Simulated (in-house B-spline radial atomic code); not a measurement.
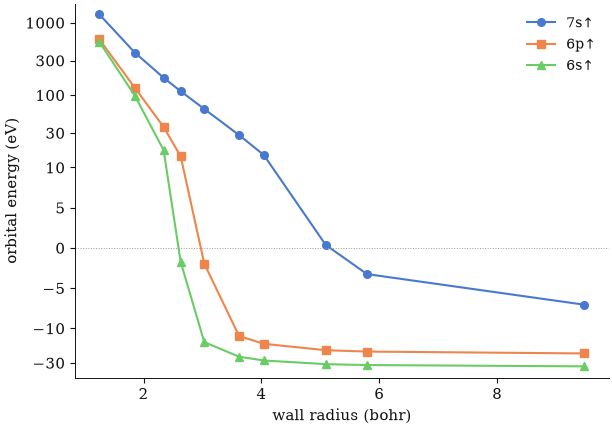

The Ra⁺ ion; electrons: [Rn] 7s1 (high spin). It is put inside a hard spherical wall of varying radius. The calculation used an in-house B-spline radial code at this level: non-relativistic PBE, spin-polarised, spherical fractional occupations, point nucleus, hard spherical wall, basis-set limit. The plot shows the outer orbital energies (spin up), on a scale that is linear within ±10 eV and logarithmic beyond.

How do the levels move, and do any cross?

Answer. The levels rise as the wall closes in: 7s↑ goes from −7.06 eV at 9.48 bohr to 1302 eV at 1.25 bohr and passes zero between 5.79 and 5.09 bohr. No two of the levels drawn cross. The fastest to rise is 7s↑ (by 1309 eV), the slowest 6s↑ (by 577.4 eV): the wall presses hardest on the most extended orbitals.

Cost: 10 timed runs behind this needed 0.15 to 0.22 s of wall time each (median 0.18 s), on one thread (processor not recorded).
